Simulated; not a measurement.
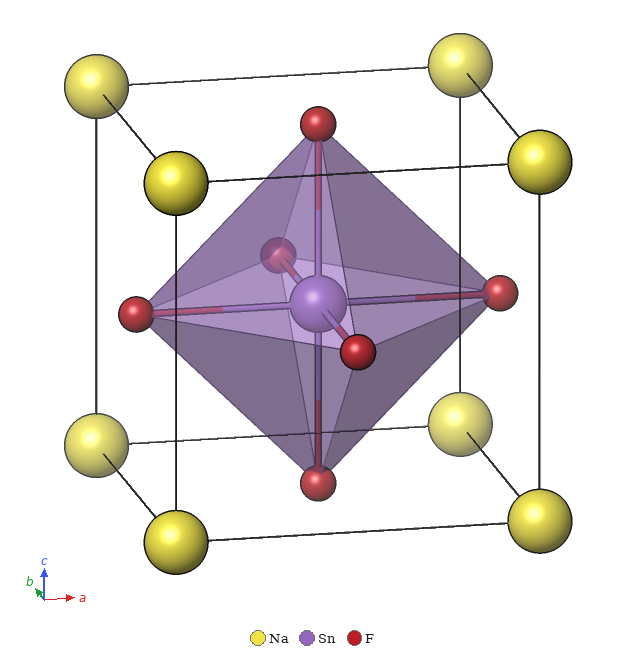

Figure: polyhedral view slightly off an axis. The wireframe shows the conventional unit cell.

NaSnF3, cubic perovskite, space group Pm-3m (No. 221), a = 4.818 Å, b = 4.818 Å, c = 4.818 Å, α = 90.00°, β = 90.00°, γ = 90.00°. The model was built from a structure type filled with these elements by a generator (whether the compound takes this form wasn't checked). The cell was then strained or its atoms displaced on purpose. It went into a calculation with the program.

This one geometry was computed with an electronic-structure code (DFT, plane waves, PAW) at three levels of theory: HSE06, PBE and r2SCAN. It was relaxed with r2SCAN and then strained.

Question: How does the band gap change with the level of theory?

Answer: PBE: a gap of 1.50 eV, indirect; r2SCAN: a gap of 1.80 eV, indirect; HSE06: a gap of 2.28 eV, indirect.

Question: Collect the results in a table.

Answer:
| level | cutoff (eV) | k-mesh of the run's cell | gap (eV) | pressure (GPa) |
| --- | --- | --- | --- | --- |
| HSE06 | 420 | 4×4×4 | 2.28 | -3.4 |
| PBE | 420 | 6×6×6 | 1.50 | -2.8 |
| r2SCAN | 500 | 6×6×6 | 1.80 | -4.1 |

Gaps are taken on the k-mesh, the band path or extra points of each run.

Wall-clock times with 5 atoms in the input: PBE single point, 6.7 s; r2SCAN single point, 12 s; HSE06 single point, 3 min. They ran on 2 threads (processor not recorded). The times give a sense of scale, and aren't a controlled comparison. The program was a development build.
